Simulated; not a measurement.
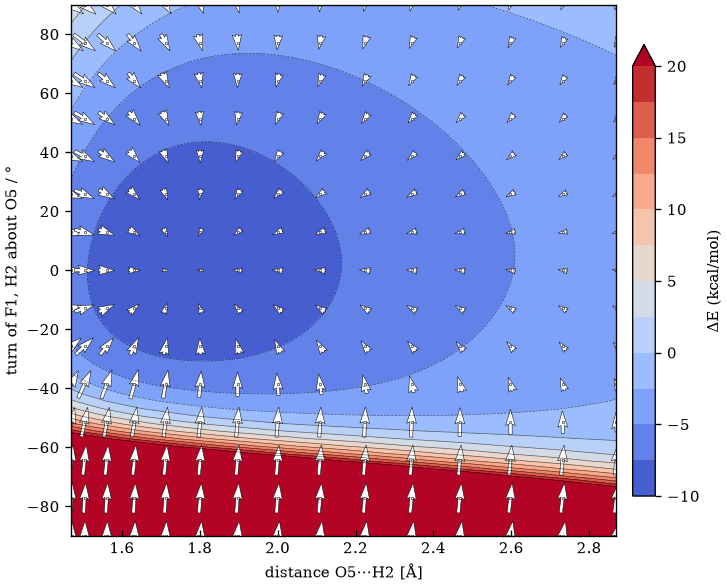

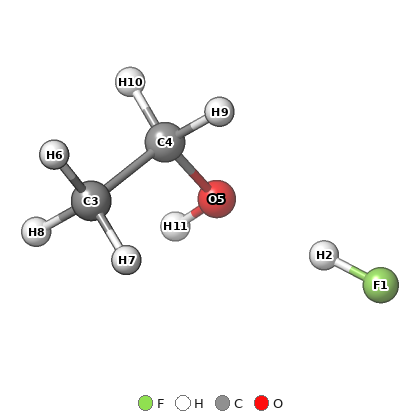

Energy landscape of the pair FH···C₂H₆O. The turn is about an axis along (0.75, 0.63, 0.22) in the frame of the relaxed pair, normal to the line between the partners. Coordinates scanned: (1) distance O5···H2; (2) turn of F1, H2 about O5. Grid: 15 × 15 points. Points are written as (first, second). Energies: kcal/mol, counted from the two partners far apart, frozen as in the relaxed pair, each in its own basis (no counterpoise correction). Method: RHF/def2-SVPD.

In the figure: filled contours, dots at the grid points, arrows along the force (downhill), their lengths compressed, one colour for all values above the top of the scale. Between grid points the surface is interpolated. The second picture is the structure at the lowest point.

What does the map say about the system?

The lowest grid point is at (1.712 Å, 0.0°), −9 kcal/mol from the two partners far apart, frozen as in the relaxed pair, each in its own basis (no counterpoise correction). It is the only kind of minimum in the scanned range. The highest grid point, (1.470 Å, −90.0°), lies 770 kcal/mol above the lowest. Round the minimum the two coordinates are nearly uncoupled.

The values on the grid:

| turn of F1, H2 about O5 ↓, distance O5···H2 → | 1.470 | 1.504 | 1.561 | 1.632 | 1.712 | 1.801 | 1.897 | 2.000 | 2.109 | 2.224 | 2.344 | 2.468 | 2.598 | 2.732 | 2.870 |
| --- | --- | --- | --- | --- | --- | --- | --- | --- | --- | --- | --- | --- | --- | --- | --- |
| 90.0 | 4 | 3 | 1 | −1 | −2 | −3 | −3 | −3 | −3 | −3 | −3 | −3 | −2 | −2 | −2 |
| 77.1 | 1 | 0 | −2 | −3 | −4 | −4 | −5 | −5 | −4 | −4 | −4 | −3 | −3 | −3 | −2 |
| 64.3 | −1 | −2 | −3 | −5 | −5 | −6 | −6 | −6 | −5 | −5 | −5 | −4 | −4 | −3 | −3 |
| 51.4 | −3 | −4 | −5 | −6 | −7 | −7 | −7 | −7 | −6 | −6 | −5 | −5 | −4 | −4 | −3 |
| 38.6 | −4 | −5 | −6 | −7 | −8 | −8 | −8 | −7 | −7 | −6 | −6 | −5 | −5 | −4 | −4 |
| 25.7 | −5 | −6 | −7 | −8 | −9 | −9 | −8 | −8 | −7 | −7 | −6 | −5 | −5 | −4 | −4 |
| 12.9 | −6 | −7 | −8 | −9 | −9 | −9 | −9 | −8 | −8 | −7 | −6 | −6 | −5 | −4 | −4 |
| 0.0 | −7 | −7 | −8 | −9 | −9 | −9 | −9 | −8 | −8 | −7 | −6 | −6 | −5 | −4 | −4 |
| −12.9 | −6 | −7 | −8 | −9 | −9 | −9 | −9 | −8 | −8 | −7 | −6 | −6 | −5 | −4 | −4 |
| −25.7 | −5 | −6 | −7 | −8 | −8 | −8 | −8 | −8 | −7 | −6 | −6 | −5 | −4 | −4 | −3 |
| −38.6 | −1 | −2 | −3 | −5 | −5 | −6 | −6 | −6 | −6 | −5 | −5 | −4 | −4 | −3 | −3 |
| −51.4 | 12 | 10 | 8 | 6 | 4 | 2 | 1 | 0 | −1 | −1 | −2 | −2 | −2 | −2 | −2 |
| −64.3 | 63 | 60 | 54 | 48 | 42 | 36 | 31 | 26 | 21 | 17 | 13 | 10 | 8 | 6 | 4 |
| −77.1 | 270 | 262 | 250 | 234 | 215 | 195 | 174 | 153 | 131 | 111 | 92 | 75 | 59 | 45 | 34 |
| −90.0 | 761 | 756 | 745 | 728 | 703 | 667 | 618 | 559 | 494 | 427 | 361 | 300 | 242 | 189 | 140 |

The whole map (225 points run) took 9.8 min on 1 thread of Intel(R) Xeon(R) 6975P-C (Granite Rapids), on a shared host.
